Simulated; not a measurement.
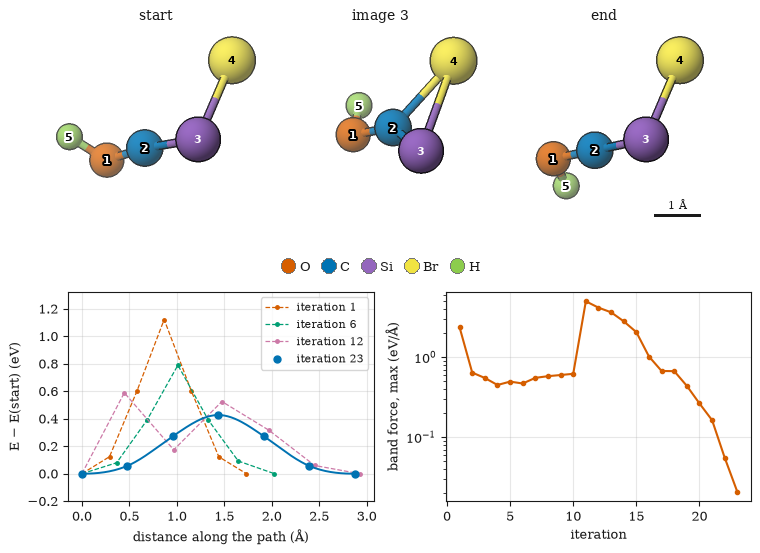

NEB run on CHBrOSi. Images are numbered from 0 (start) to 6 (end). The plot follows the band through its iterations. Style: ball-and-stick. Shown from a free direction.

Level of theory: RKS PBE0-D4/def2-SVP.

Input file:
```yaml
crystal:
  periodic: [false, false, false]
  atoms:
    - { symbol: O, position_ang: [0.888756, 0.737489, 0.833676] }
    - { symbol: C, position_ang: [0.439641, 0.024568, -0.110751] }
    - { symbol: Si, position_ang: [-0.01205, -1.023807, -1.420946] }
    - { symbol: Br, position_ang: [-1.896156, -1.402327, -0.077315] }
    - { symbol: H, position_ang: [0.579809, 1.664077, 0.775326] }
basis:
  gaussian: { orbitals: def2-SVP }
hamiltonian:
  xc: pbe0
  dispersion: d4
neb:
  order_check: false
  images: 5
  f_tol: 0.05
  max_iterations: 60
  initial_path: idpp
  spring: 0.5
  final_atoms:
    - { symbol: O, position_ang: [0.51345387, 1.27572167, 0.37281132] }
    - { symbol: C, position_ang: [0.32137335, 0.19400229, -0.25544034] }
    - { symbol: Si, position_ang: [0.11541053, -1.20612683, -1.26367895] }
    - { symbol: Br, position_ang: [-1.90440217, -1.39178346, -0.08748083] }
    - { symbol: H, position_ang: [0.95416442, 1.12818633, 1.23377881] }
```

Run as
```bash
dft run input.yaml --threads 1 --pin off --max-ram 2048MiB --backend cpu --events-out ev --progress --plain --runs-dir out
```

Q: Did the band converge, and can the barrier be trusted?

A: The run is converged, with reservations. The band converged in 23 iterations. The largest component of the band force went from 2.4 to 0.021 eV/Å. The climbing image converged on the top of the path. Its curvatures weren't checked. The first iteration put the highest image at 1.12 eV. The barrier is about 0.43 eV in both directions, with image 3 at the top; the ends have the same energy.

The run took roughly 5 core-minutes on a shared host.
